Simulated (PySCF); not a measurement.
# C2H5Si: EPR calculation

System: C2H5Si, multiplicity 2, SMILES C=C[SiH2].
Method: UKS B3LYP, pcH-1 on C H Si, non-relativistic, mean-field spin-orbit, GIAO (PySCF 2.14.0).

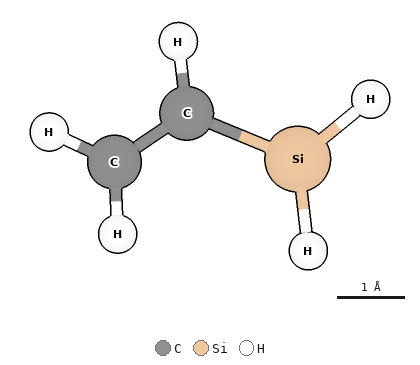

Figure 1. The structure (ball-and-stick view, seen on its broad side).

Input file
```
{"job": {"kind": "epr", "basis": "pcH-1"}, "charge": 0, "multiplicity": 2}
C      1.584438    -0.086078    -0.322841
C      0.538997     0.215843     0.470337
Si    -1.230112    -0.060230     0.023723
H      1.447719    -0.478660    -1.336754
H      2.619709     0.052247     0.006816
H      0.751327     0.593464     1.479567
H     -1.437378    -0.193010    -1.450796
H     -2.157370     0.936227     0.638918
```

The first line tells a small driver script what to run in PySCF; the rest is the geometry in Å.

Machine: 1 CPU thread, shared host.

Command:
```bash
OMP_NUM_THREADS=1 python <driver script> task.json out
```

Log
```
UKS, coarse grid
  cycle   1  E = -368.61864008  |g| = 2.67e-01
  cycle   2  E = -368.57227080  |g| = 3.79e-01
  cycle   3  E = -368.65801163  |g| = 2.66e-02
  cycle   4  E = -368.65845085  |g| = 2.17e-02
  cycle   5  E = -368.65870650  |g| = 8.09e-03
  cycle   6  E = -368.65875394  |g| = 1.32e-03
  cycle   7  E = -368.65875841  |g| = 4.86e-04
UKS, final grid
  cycle   1  E = -368.65877829  |g| = 3.10e-04
  cycle   2  E = -368.65877843  |g| = 2.37e-04
  cycle   3  E = -368.65877849  |g| = 1.12e-04
  cycle   4  E = -368.65877852  |g| = 9.49e-05
  cycle   5  E = -368.65877854  |g| = 3.61e-05
  cycle   6  E = -368.65877854  |g| = 6.79e-06
E = -368.65877854 Eh   <S^2> = 0.7598 (exact 0.7500)
g shifts (ppm)      1          2          3
  rmc          -130       -130       -130
  gc             10         50         46
  oz_so         -51       1157       1972
  total        -170       1077       1888
hyperfine (MHz)  atom isotope    a_iso     a_fc   dipolar eigenvalues
    0   13C      23.64      23.68    -19.57    -18.49     38.05
    1   13C       0.82       0.80    -16.52      5.13     11.39
    2  29Si    -412.93    -413.91   -162.23     80.85     81.39
    3    1H     -13.76     -13.76     -6.10     -1.91      8.00
    4    1H     -12.69     -12.69     -9.39     -0.95     10.33
    5    1H       4.89       4.89     -3.33     -1.35      4.68
    6    1H      29.74      29.72     -8.43      0.83      7.60
    7    1H      28.73      28.70     -9.19      1.16      8.04
```

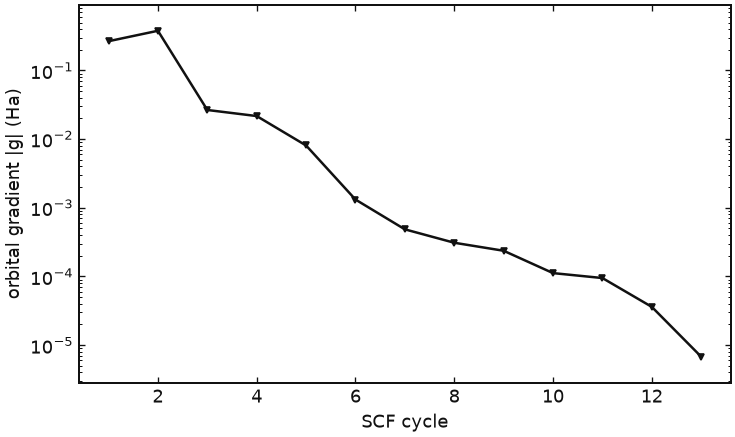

Figure 2. Convergence of the self-consistent field: orbital gradient |g| against the SCF cycle. All cycles printed in the log are drawn one after another.

Summary

- outcome: converged
- total energy: −368.658779 hartree
- ⟨S²⟩: 0.760
- isotropic g: 2.0033
- wall time: 9.6 s
- peak memory: 0.48 GiB

Hardware: one thread of Arm Neoverse V1. The machine was shared with other jobs.
